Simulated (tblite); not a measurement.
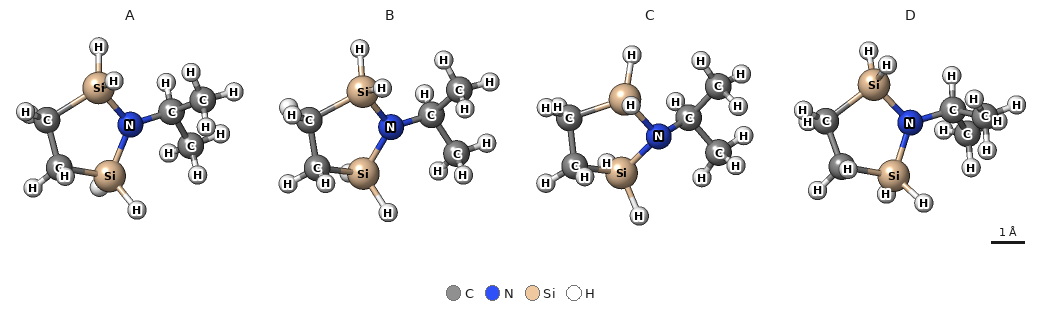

4 geometries from one relaxation of C5H15NSi2, in shuffled order. Style: ball-and-stick. Shown at a tilt.

Computed with tblite 0.8.0, GFN2-xTB geometry optimisation, gas phase. 

Question: Order the frames from highest to lowest energy.

Answer: C, B, A, D. They are steps 0, 100, 137, 199, at +0.941 eV, +0.103 eV, +0.072 eV relative to the last. Over 199 geometry steps the energy falls by 0.941 eV. The largest move after the best rigid fit is that of an H atom, 1.78 Å. By element the largest moves are H 1.78 Å, C 1.11 Å, Si 0.86 Å, N 0.62 Å. Some distances before and after: N–Si 1.784 → 1.735 Å, C–H 1.121 → 1.087 Å, H–Si 1.441 → 1.471 Å, C–Si 1.871 → 1.896 Å. Among the angles between lasting bonds that change: Si–N–Si 102.5° → 116.0°, N–C–H 117.0° → 107.3°, C–N–Si 116.5° → 123.5°. Among other motions, torsion angles change about C–Si by about 20°.

The GFN2-xTB geometry optimisation behind this (23 atoms in its input) needed 3.3 s of wall time on one thread of Arm Neoverse N1, with a peak memory of 0.18 GiB. The host was shared with other jobs.
